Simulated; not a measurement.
**CH6GaNO (SMILES [CH3][Ga]([NH2])[OH]): density, localisation and related maps**

Input file:

```
crystal:
  periodic: [false, false, false]
  atoms:
    - {symbol: C, position_ang: [-1.438410, 0.605253, -0.277651]}
    - {symbol: Ga, position_ang: [0.382189, -0.085393, -0.099236]}
    - {symbol: N, position_ang: [1.049164, -0.960136, 1.336814]}
    - {symbol: O, position_ang: [1.627092, 0.080238, -1.383240]}
    - {symbol: H, position_ang: [-1.933242, 0.156438, -1.141416]}
    - {symbol: H, position_ang: [-2.031211, 0.388201, 0.611849]}
    - {symbol: H, position_ang: [-1.422161, 1.686869, -0.427022]}
    - {symbol: H, position_ang: [1.996285, -1.294766, 1.376972]}
    - {symbol: H, position_ang: [0.532612, -1.165880, 2.172900]}
    - {symbol: H, position_ang: [1.320784, 0.538174, -2.167068]}
basis:
  gaussian: {orbitals: def2-TZVPP}
hamiltonian: {xc: pbe0, dispersion: d4}
output: {orbitals: {seedname: orbitals}}
```

Run with:

```sh
dft run in.yaml --threads 4 --pin off --events-out ev --progress --plain --max-ram 10444MiB
```

Geometry: PBE0-D4/def2-TZVP.

Level of theory: RKS PBE0-D4/def2-TZVPP.

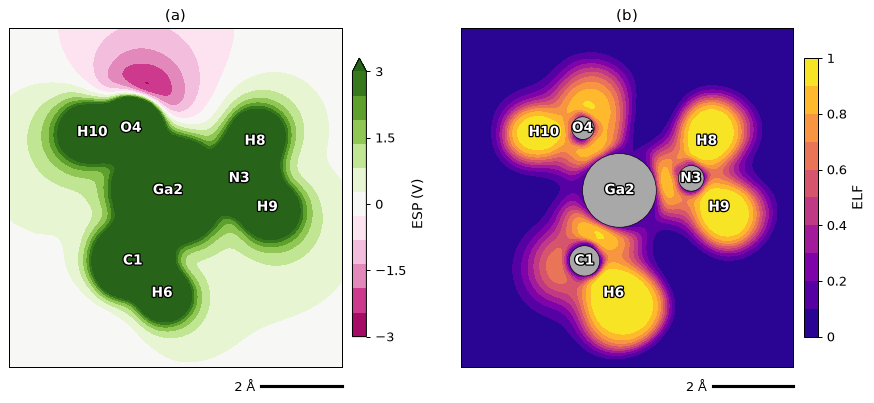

Figure 1. (a) molecular electrostatic potential; (b) electron localisation function on the plane of atoms Ga2, N3 and H9. Grey discs cover the atomic cores in the ELF map.

Q: Describe what can be read from this map.

A:
- The plane passes through C, Ga, N, O and H nuclei.
- Ga–O (1.80 Å): the ELF peaks at about 0.85 in the valence shell of O, 0.6 Å from its nucleus, and is about 0.25 at the midpoint.
- Ga–N (1.81 Å): the ELF peaks at about 0.85 in the valence shell of N, 0.6 Å from its nucleus, and is about 0.35 at the midpoint.
- C–Ga (1.96 Å): the ELF peaks at about 0.90 in the valence shell of C, 0.7 Å from its nucleus, and is about 0.55 at the midpoint.
- O–H (0.96 Å): the ELF climbs to about 1 towards the hydrogen, as it does in any bond to H: an ordinary covalent bond to hydrogen.
- N–H (1.00 Å): the ELF climbs to about 1 towards the hydrogen; a covalent bond by its length.
- The ELF also peaks beside O4, away from the bonds: lone-pair regions.
- In this plane, outside the dense part of the molecule, the potential is most negative (−2.5 V) near O4.

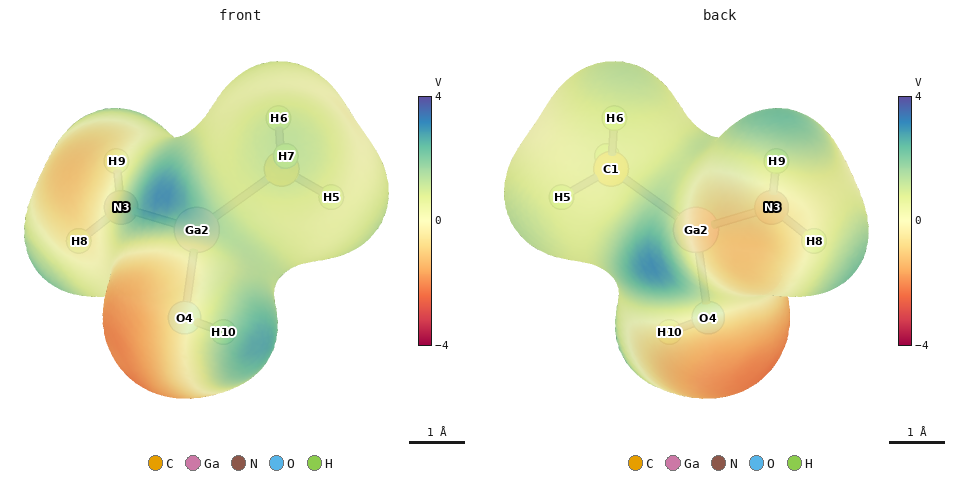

Figure 2. The molecular electrostatic potential painted on the density surface at 0.004 e/bohr³, seen from the front and from behind; the colour scale runs from red (negative) to blue (positive).

Q: Where is the surface potential most negative and most positive?

A: The most negative region (about −2.1 V, or −48 kcal/mol for a unit charge) lies over O4, the most positive (about +3.1 V, or +71 kcal/mol for a unit charge) over Ga2. O4 is a likely acceptor of a hydrogen bond.

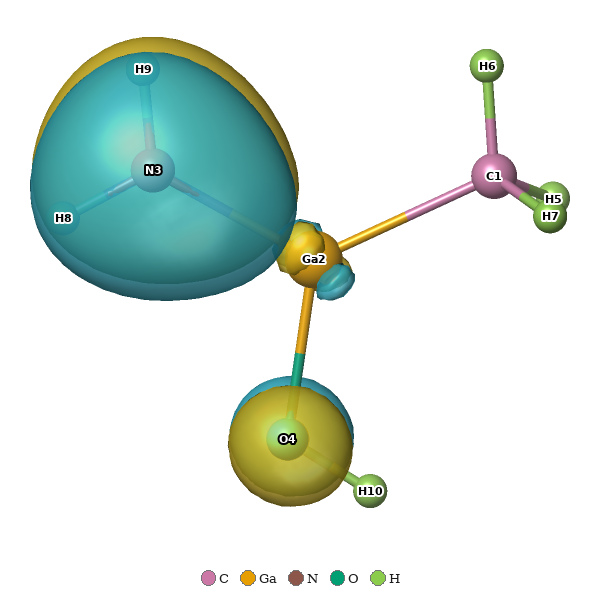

Figure 3. The HOMO at ±0.1 Å⁻³ᐟ² (yellow and cyan are the two phases), seen across its widest extent.

Q: Where does this orbital lie, and at what energy?

A: It lies mainly on N3 (about 70 %), Ga2 (about 10 %) and O4 (about 5 %); largely a lone pair of N3. Its energy is −7.08 eV.

Timing: a run of the PBE0-D4/def2-TZVPP single point behind this (10 atoms in its input) took 1.8 s of wall time on 4 threads of Intel Xeon Platinum 8581C. The host was shared, and the program was a development build.
